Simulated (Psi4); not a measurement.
## BH4 (charge −1): single-point calculation

BH4, charge −1, computed with CISDT/6-31G*, RHF (Psi4 1.11).

The geometry comes from this level: GFN2-xTB.

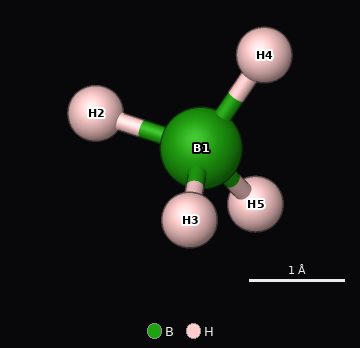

*The structure (ball-and-stick view, seen at a tilt; atoms are numbered from 1 in the order of the input).*

Bond lengths as drawn: B–H 1.23 Å.

## The input (job.in)
```
memory 1.6 GB

molecule m {
  -1 1
  B
  H 1 1.229397
  H 1 1.228983 2 109.47434
  H 1 1.229431 3 109.45703 2 119.99469
  H 1 1.228609 3 109.47822 4 119.99566
}

set globals {
  basis         6-31G*
  scf_type      pk
  freeze_core   true
  d_convergence 1e-05
  maxiter       60
}

energy_value, wavefunction = energy('cisdt', return_wfn=True)
```

Machine: 1 thread of Intel Xeon @ 2.50GHz (Skylake/Cascade Lake), 192 GiB of memory available, shared host.

Command:
```bash
psi4 job.in job.out -n 1
```

## Output
```
Psi4 1.11 release

   => Loading Basis Set <=

    Name: 6-31G*
    Role: ORBITAL
    Keyword: BASIS

         ---------------------------------------------------------
                                   SCF
                              RHF Reference
                        1 Threads,   1525 MiB Core
         ---------------------------------------------------------

  ==> Geometry <==

    Molecular point group: c1
    Full point group: C1

    Geometry (in Angstrom), charge = -1, multiplicity = 1:

       Center              X                  Y                   Z               Mass
    ------------   -----------------  -----------------  -----------------  -----------------
         B            0.000063900069    -0.000000106753    -0.000016416782    11.009305360000
         H            0.000063900069    -0.000000106753     1.229380583218     1.007825032230
         H            0.000063900069     1.158673872626    -0.409740499307     1.007825032230
         H           -1.003903890106    -0.579296972184    -0.409851019703     1.007825032230
         H            1.003078056724    -0.579375627543    -0.409609730133     1.007825032230

  Running in c1 symmetry.

  Rotational constants: A =      4.15319  B =      4.15196  C =      4.15107 [cm^-1]
  Rotational constants: A = 124509.35730  B = 124472.52574  C = 124445.87824 [MHz]
  Nuclear repulsion =   10.192673740989235

  Charge       = -1
  Multiplicity = 1
  Electrons    = 10
  Nalpha       = 5
  Nbeta        = 5

  ==> Algorithm <==

  SCF Algorithm Type is PK.
  DIIS enabled.
  MOM disabled.
  Fractional occupation disabled.
  Guess Type is SAD.
  Energy threshold   = 1.00e-08
  Density threshold  = 1.00e-05
  Integral threshold = 1.00e-12

  ==> Primary Basis <==

  Basis Set: 6-31G*
    Blend: 6-31G*
    Number of shells: 14
    Number of basis functions: 23
    Number of Cartesian functions: 23
    Spherical Harmonics?: false
    Max angular momentum: 2

  ==> Integral Setup <==

  Using in-core PK algorithm.
   Calculation information:
      Number of atoms:                   5
      Number of AO shells:              14
      Number of primitives:             31
      Number of atomic orbitals:        23
      Number of basis functions:        23

      Integral cutoff                 1.00e-12
      Number of threads:                 1

  Performing in-core PK
  Using 76452 doubles for integral storage.
  We computed 5565 shell quartets total.
  Whereas there are 5565 unique shell quartets.

  ==> DiskJK: Disk-Based J/K Matrices <==

    J tasked:                  Yes
    K tasked:                  Yes
    wK tasked:                  No
    Memory [MiB]:             1144
    Schwarz Cutoff:          1E-12

  Minimum eigenvalue in the overlap matrix is 1.2686860803E-02.
  Reciprocal condition number of the overlap matrix is 2.3312528309E-03.
    Using symmetric orthogonalization.

  ==> Pre-Iterations <==

  SCF Guess: Superposition of Atomic Densities via on-the-fly atomic UHF (no occupation information).

   -------------------------
    Irrep   Nso     Nmo
   -------------------------
     A         23      23
   -------------------------
    Total      23      23
   -------------------------

  ==> Iterations <==

                        Total Energy        Delta E     RMS |[F,P]|

   @RHF iter SAD:   -26.28280294856152   -2.62828e+01   0.00000e+00
   @RHF iter   1:   -26.90684490918571   -6.24042e-01   1.17133e-02 ADIIS/DIIS
   @RHF iter   2:   -26.96008420556545   -5.32393e-02   3.65714e-03 ADIIS/DIIS
   @RHF iter   3:   -26.96450089927888   -4.41669e-03   5.83691e-04 ADIIS/DIIS
   @RHF iter   4:   -26.96479741371137   -2.96514e-04   6.60635e-05 DIIS
   @RHF iter   5:   -26.96480176419952   -4.35049e-06   4.66459e-06 DIIS
   @RHF iter   6:   -26.96480177843392   -1.42344e-08   3.61431e-07 DIIS
   @RHF iter   7:   -26.96480177851329   -7.93712e-11   5.76183e-08 DIIS
  Energy and wave function converged.

  ==> Post-Iterations <==

    Orbital Energies [Eh]
    ---------------------

    Doubly Occupied:

       1A     -7.264925     2A     -0.432628     3A     -0.172488
       4A     -0.172384     5A     -0.172334

    Virtual:

       6A      0.552546     7A      0.552583     8A      0.552664
       9A      0.586916    10A      0.867965    11A      0.868101
      12A      0.868180    13A      1.146480    14A      1.417495
      15A      1.417611    16A      1.417855    17A      1.532683
      18A      1.811947    19A      1.811956    20A      2.392003
      21A      2.392385    22A      2.392874    23A      4.159329

    Final Occupation by Irrep:
              A
    DOCC [     5 ]
    NA   [     5 ]
    NB   [     5 ]

  @RHF Final Energy:   -26.96480177851329

   => Energetics <=

    Nuclear Repulsion Energy =             10.1926737409892354
    One-Electron Energy =                 -57.8854314416416713
    Two-Electron Energy =                  20.7279559221391452
    Total Energy =                        -26.9648017785132907

Computation Completed

Properties will be evaluated at   0.000000,   0.000000,   0.000000 [a0]

Properties computed using the SCF density matrix

 Multipole Moments:

 ------------------------------------------------------------------------------------
     Multipole            Electronic (a.u.)      Nuclear  (a.u.)        Total (a.u.)
 ------------------------------------------------------------------------------------

 L = 1.  Multiply by 2.5417464519 to convert [e a0] to [Debye]
 Dipole X            :          0.0016083           -0.0007153            0.0008930
 Dipole Y            :          0.0000311            0.0000012            0.0000323
 Dipole Z            :         -0.0006163            0.0001838           -0.0004325
 Magnitude           :                                                    0.0009928

 ------------------------------------------------------------------------------------

	total time  =          1 seconds =       0.02 minutes
 MINTS: Wrapper to libmints.

   Calculation information:
      Number of threads:                 1
      Number of atoms:                   5
      Number of AO shells:              14
      Number of SO shells:              14
      Number of primitives:             31
      Number of atomic orbitals:        23
      Number of basis functions:        23

      Number of irreps:                  1
      Integral cutoff                 1.00e-12
      Number of functions per irrep: [  23 ]

 OEINTS: Overlap, kinetic, potential, dipole, and quadrupole integrals
         stored in file 35.

      Computing two-electron integrals...done
      Computed 26609 non-zero two-electron integrals.
        Stored in file 33.

         ---------------------------------------------------------
                          Configuration Interaction
                            (a 'D E T C I' module)

         ---------------------------------------------------------

   ==> Parameters <==

    EX LEVEL       =        3      H0 BLOCKSIZE  =     1000
    VAL EX LEVEL   =        0      H0 GUESS SIZE =     1000
    H0COUPLINGSIZE =        0      H0 COUPLING   =       NO
    MAXITER        =       24      NUM PRINT     =       20
    NUM ROOTS      =        1      ICORE         =        1
    PRINT LVL      =        1      FCI           =       NO
    R CONV         = 1.00e-04      MIXED         =      YES
    E CONV         = 1.00e-06      MIXED4        =      YES
    R4S            =       NO      REPL OTF      =       NO
    DIAG METHOD    =      SEM      FOLLOW ROOT   =        0
    PRECONDITIONER = DAVIDSON      UPDATE        = DAVIDSON
    S              =   0.0000      Ms0           =      YES
    GUESS VECTOR   =  H0BLOCK      OPENTYPE      =     NONE
    COLLAPSE SIZE  =        1      HD AVG        = EVANGELISTI
    MAX NUM VECS   =       25      REF SYM       =     AUTO
    IOPEN        =       NO

    EX ALLOW       =  1  1  1
    STATE AVERAGE  =  0(1.00)

   ==> CI Orbital and Space information <==

    RAS1 LVL      =        3      A RAS3 MAX    =        3
    RAS1 MIN      =        5      B RAS3 MAX    =        3
    A RAS1 LVL    =        3      RAS4 LVL      =       22
    A RAS1 MIN    =        1      A RAS4 MAX    =        0
    A RAS1 MAX    =        4      B RAS4 MAX    =        0
    B RAS1 LVL    =        3      RAS4 MAX      =        0
    B RAS1 MIN    =        1      A RAS34 MAX   =        3
    B RAS1 MAX    =        4      B RAS34 MAX   =        3
    RAS3 LVL      =        4      RAS34 MAX     =        3
    RAS3 MAX      =        3
   ------------------------------------
               Space    Total     A
   ------------------------------------
                 Nso       23    23
                 Nmo       23    23
               Ndocc        5     5
               Nsocc        0     0
   ------------------------------------
              CI Spaces
   ------------------------------------
        Dropped DOCC        1     1
                RAS1        4     4
                RAS2        0     0
                RAS3       18    18
                RAS4        0     0
      Active (total)       22    22
        Dropped UOCC        0     0
   ------------------------------------

   ==> Setting up CI strings <==

    There are 4255 alpha and 4255 beta strings
    The CI space requires 145885 (1.46E+05) determinants and 10 blocks

   ==> Transforming CI integrals <==

	Presorting SO-basis two-electron integrals.
	Sorting File: SO Ints (nn|nn) nbuckets = 1
	Constructing frozen core operators
	Starting first half-transformation.
	Sorting half-transformed integrals.
	First half integral transformation complete.
	Starting second half-transformation.
	Two-electron integral transformation complete.

   ==> Starting CI iterations <==

    H0 Block Eigenvalue = -26.99672091

    Simultaneous Expansion Method (Block Davidson Method)
    Using 1 initial trial vectors

     Iter   Root       Total Energy       Delta E      C RMS

   @CI  0:     0    -26.996720911855   -1.1762E+01   4.8283E-01
   @CI  1:     0    -27.083344884968   -8.6624E-02   1.0184E-01
   @CI  2:     0    -27.086565613611   -3.2207E-03   2.8352E-02
   @CI  3:     0    -27.086874717280   -3.0910E-04   7.0455E-03
   @CI  4:     0    -27.086899161804   -2.4445E-05   2.1979E-03
   @CI  5:     0    -27.086901485831   -2.3240E-06   6.9052E-04
   @CI  6:     0    -27.086901670394   -1.8456E-07   1.7420E-04
   @CI  7:     0    -27.086901681208   -1.0814E-08   3.9461E-05 c

   ==> Energetics <==

    SCF energy =          -26.964801778513291
    Total CI energy =     -27.086901681208111

   ==> CISDT root 0 information <==

    CISDT Root 0 energy =   -27.086901681208111

   The 20 most important determinants:

    *   1   -0.969609  (    0,    0)  2AX 3AX 4AX 5AX
    *   2    0.040434  (   11,   11)  2AX 4AX 5AX 8AX
    *   3    0.039054  (    1,    1)  2AX 3AX 4AX 6AX
    *   4    0.032294  (   19,   19)  2AX 4AX 5AX 10AX
    *   5    0.031440  (    6,    6)  2AX 3AX 5AX 7AX
    *   6    0.029682  (   25,   25)  2AX 3AX 4AX 12AX
    *   7    0.027874  (   22,   22)  2AX 3AX 5AX 11AX
    *   8    0.025118  (   43,   43)  2AX 4AX 5AX 16AX
    *   9    0.023861  (   33,   33)  2AX 3AX 4AX 14AX
    *  10   -0.022071  (   16,   19)  2AB 3AA 4AX 5AX 9AA 10AB
    *  11   -0.022071  (   19,   16)  2AA 3AB 4AX 5AX 9AB 10AA
    *  12    0.021759  (   16,   16)  3AX 4AX 5AX 9AX
    *  13    0.021215  (   16,   22)  2AB 3AX 4AA 5AX 9AA 11AB
    *  14    0.021215  (   22,   16)  2AA 3AX 4AB 5AX 9AB 11AA
    *  15   -0.021206  (   16,   25)  2AB 3AX 4AX 5AA 9AA 12AB
    *  16   -0.021206  (   25,   16)  2AA 3AX 4AX 5AB 9AB 12AA
    *  17   -0.020480  (   19,   22)  2AX 3AB 4AA 5AX 10AA 11AB
    *  18   -0.020480  (   22,   19)  2AX 3AA 4AB 5AX 10AB 11AA
    *  19   -0.019975  (   11,   43)  2AX 4AX 5AX 8AA 16AB
    *  20   -0.019975  (   43,   11)  2AX 4AX 5AX 8AB 16AA

		 "A good bug is a dead bug"

			 - Starship Troopers

		 "I didn't write FORTRAN.  That's the problem."

    Psi4 run time: 0:00:04.48
```

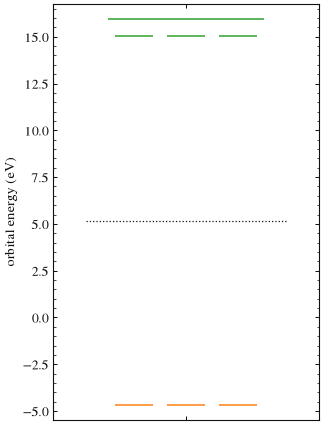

*Orbital energies near the frontier (SCF reference); the dotted line parts filled from empty levels, and levels within 0.02 eV of each other stand side by side.*

Highest filled −4.69 eV, lowest empty 15.04 eV, 19.73 eV apart.

## Summary

| quantity | value |
| --- | --- |
| outcome | converged |
| total energy | −27.086902 hartree |
| SCF energy | −26.964802 hartree |
| correlation energy | −0.122100 hartree |
| basis functions | 23 |
| HOMO of the SCF reference | −4.69 eV |
| LUMO of the SCF reference | 15.04 eV |
| wall time | 6 s |
| peak memory | 0.22 GiB |

## Notes

Settings chosen away from the usual ones: d_convergence set to 1e-05.
